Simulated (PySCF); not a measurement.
NMR shielding calculation of C₇H₉FO

The run: NMR shielding calculation of C₇H₉FO. Method and program: GIAO PW91/STO-3G NMR shielding, non-relativistic, gas phase (PySCF 2.14.0).

The geometry comes from this level: GFN2-xTB. Figures and captions count atoms from 1; the log counts them from 0 in places.

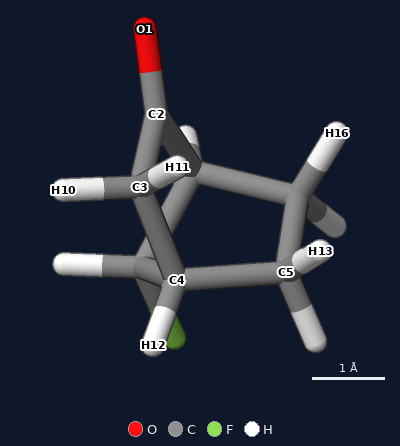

Fig. 1: The input geometry (stick view, seen at a tilt; atoms are numbered from 1 in the order of the input).

## Input file
```
{"job": {"kind": "nmr", "xc": "PW91", "basis": "STO-3G", "pop": false}, "charge": 0, "multiplicity": 1}
O     -1.034575     1.351288     2.168181
C     -0.725569     0.861801     1.118512
C     -1.563656    -0.068291     0.256532
C     -0.591352    -0.466144    -0.853043
C      0.509418    -1.340982    -0.239346
C      1.304657    -0.350851     0.635296
C      0.595738     0.998901     0.390705
C      0.150069     0.857381    -1.064537
F      1.200826     0.753873    -1.940003
H     -2.423441     0.484089    -0.127972
H     -1.942066    -0.911691     0.833579
H     -1.059625    -0.893047    -1.737305
H      0.090841    -2.163003     0.339129
H      1.139412    -1.758573    -1.023944
H      2.342029    -0.281667     0.310942
H      1.290443    -0.617568     1.691309
H      1.184144     1.872300     0.656829
H     -0.476052     1.678502    -1.426521
```

The first line tells a small driver script what to run in PySCF; the rest is the geometry in Å.

Run on 1 CPU thread, shared host.

Run as:
```bash
OMP_NUM_THREADS=1 python <driver script> task.json out
```

## Output
```
coarse grid: 15360 points
cycle   1  E = -441.1572164727  dE =  1.443e+00  |g| = 7.188e-01  |ddm| = 5.684e+00
cycle   2  E = -440.2254093946  dE =  9.318e-01  |g| = 2.022e+00  |ddm| = 3.085e+00
cycle   3  E = -441.3159708701  dE = -1.091e+00  |g| = 1.986e-01  |ddm| = 2.263e+00
cycle   4  E = -441.3261683418  dE = -1.020e-02  |g| = 9.229e-02  |ddm| = 3.480e-01
cycle   5  E = -441.3285640145  dE = -2.396e-03  |g| = 1.707e-02  |ddm| = 1.086e-01
cycle   6  E = -441.3286436181  dE = -7.960e-05  |g| = 4.609e-03  |ddm| = 2.191e-02
cycle   7  E = -441.3286488228  dE = -5.205e-06  |g| = 1.392e-03  |ddm| = 4.876e-03
final grid: 149616 points
cycle   8  E = -441.2643282244  dE =  3.657e-05  |g| = 1.503e-02  |ddm| = 2.731e-02
cycle   9  E = -441.2639373627  dE =  3.909e-04  |g| = 4.069e-02  |ddm| = 6.031e-02
cycle  10  E = -441.2643869705  dE = -4.496e-04  |g| = 3.374e-03  |ddm| = 4.506e-02
cycle  11  E = -441.2643904688  dE = -3.498e-06  |g| = 2.552e-04  |ddm| = 4.516e-03
cycle  12  E = -441.2643904882  dE = -1.940e-08  |g| = 8.191e-05  |ddm| = 4.400e-04
cycle  13  E = -441.2643904902  dE = -2.027e-09  |g| = 1.000e-05  |ddm| = 1.114e-04
cycle  14  E = -441.2643904903  dE = -3.718e-11  |g| = 1.702e-06  |ddm| = 1.682e-05
```

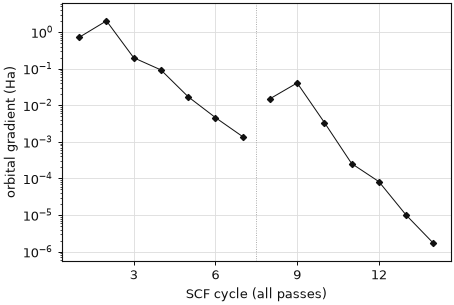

Fig. 2: Convergence of the self-consistent field: orbital gradient against the SCF cycle. The dotted line marks the change from a coarse to the final integration grid. The first 7 cycles use a coarse grid, the final grid takes over at cycle 8, and the field converges after 14 cycles in all.

```
converged SCF energy = -441.2643904903

GIAO shielding tensors (ppm)
atom      isotropic    diamagn.    paramagn.     s11        s22        s33       span
  0 O     -204.333     381.671    -586.004   -844.163   -218.729    449.893   1294.056
  1 C       97.864     257.886    -160.022     17.523    119.440    156.629    139.106
  2 C      193.446     246.948     -53.502    182.559    194.336    203.441     20.882
  3 C      191.062     246.736     -55.674    178.467    192.557    202.161     23.693
  4 C      199.112     245.260     -46.149    182.351    202.166    212.817     30.466
  5 C      199.613     245.142     -45.529    178.189    206.735    213.914     35.726
  6 C      185.312     248.669     -63.358    175.186    183.264    197.485     22.300
  7 C      155.937     250.948     -95.011    124.581    149.765    193.465     68.884
  8 F      416.918     453.263     -36.345    367.095    438.476    445.182     78.086
  9 H       30.758      30.584       0.174     25.849     27.092     39.332     13.483
 10 H       30.800      31.181      -0.381     25.931     27.857     38.614     12.683
 11 H       31.102      30.710       0.392     26.252     27.084     39.969     13.717
 12 H       31.719      31.412       0.307     26.860     27.951     40.346     13.486
 13 H       31.094      30.831       0.263     26.681     27.023     39.578     12.896
 14 H       31.087      30.636       0.451     26.473     27.155     39.633     13.160
 15 H       31.874      31.200       0.674     26.696     28.078     40.849     14.153
 16 H       30.466      30.991      -0.525     26.333     26.537     38.528     12.195
 17 H       30.098      31.104      -1.006     25.832     27.961     36.502     10.670
```

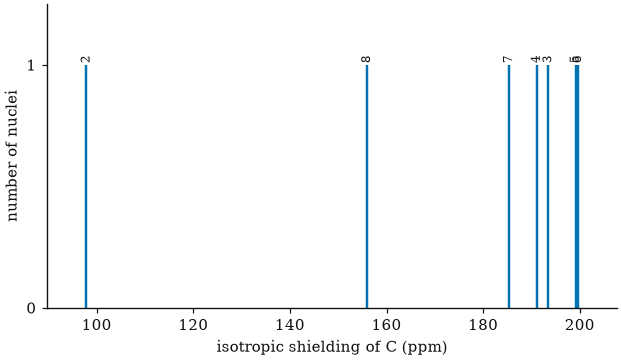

Fig. 3: Isotropic shieldings of the carbon nuclei in this fixed geometry, labelled by atom number; shielding grows to the right, so chemical shift grows to the left. The least shielded is C2 (97.9 ppm), the most shielded C6 (199.6 ppm).

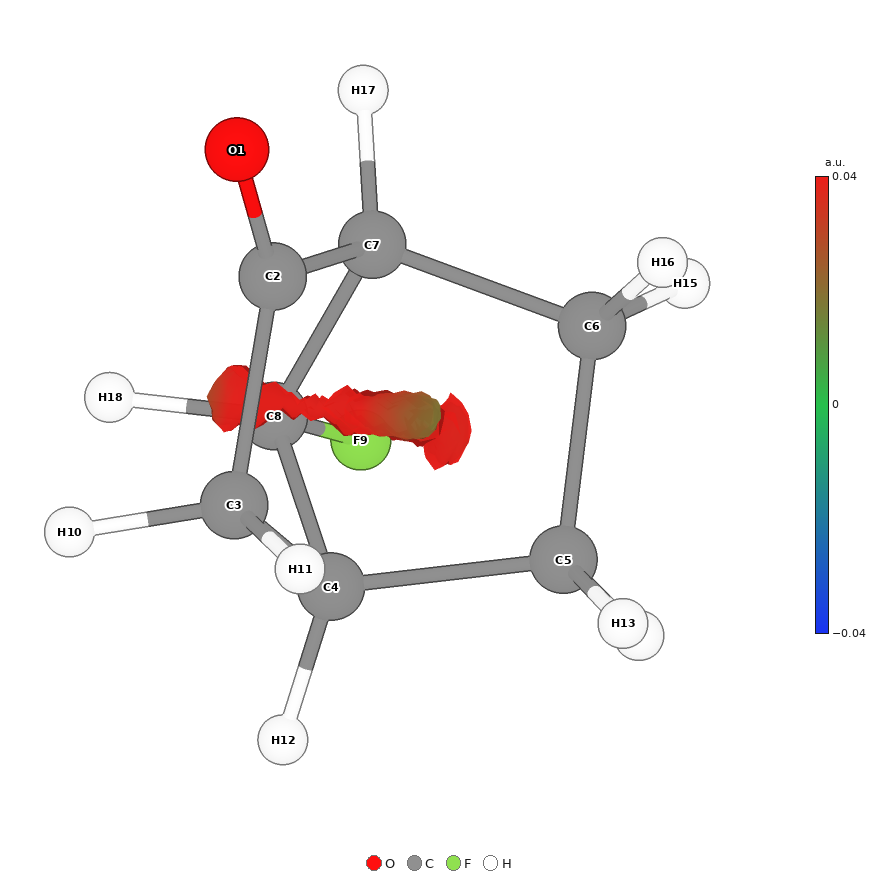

Fig. 4: Non-covalent interaction (NCI) plot: the surface where the reduced density gradient is 0.5, for densities under 0.05 a.u., coloured by sign(λ₂)ρ; seen at a tilt.

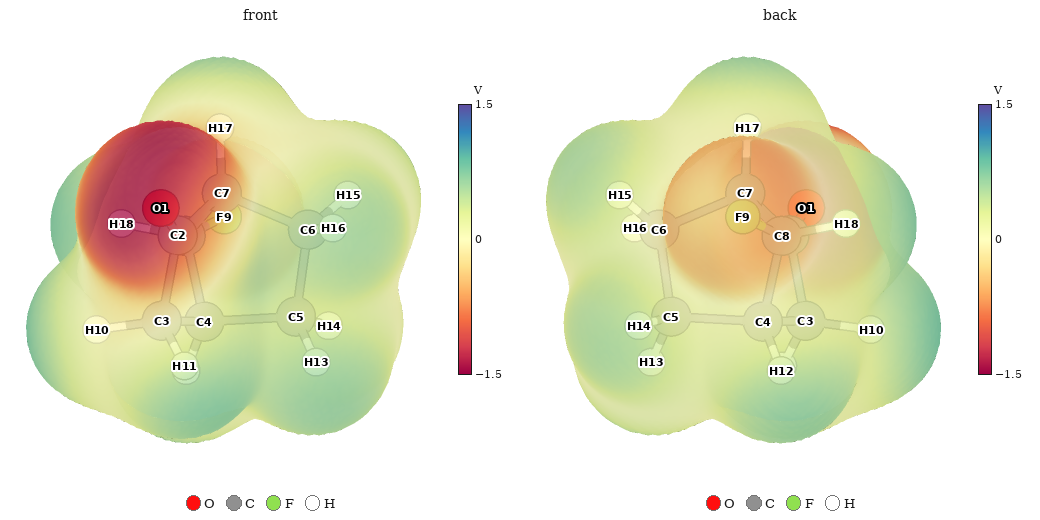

Fig. 5: The molecular electrostatic potential painted on the density surface at 0.002 e/bohr³, seen at a tilt and from behind; the colour scale runs from red (negative) to blue (positive). Its dipole moment is 1.23 D.

## Results in brief

```tsv
quantity	value
outcome	converged
total energy	−441.264390 hartree
HOMO	−2.39 eV
LUMO	1.43 eV
dipole moment	1.23 D
isotropic shielding, O	−204.3 ppm
isotropic shielding, C	97.9 to 199.6 ppm
isotropic shielding, F	416.9 ppm
isotropic shielding, H	30.1 to 31.9 ppm
wall time	25 s
peak memory	0.42 GiB
```

Settings noted for this run: PW91/STO-3G.

Hardware: one thread of Arm Neoverse N1. The machine was shared with other jobs.
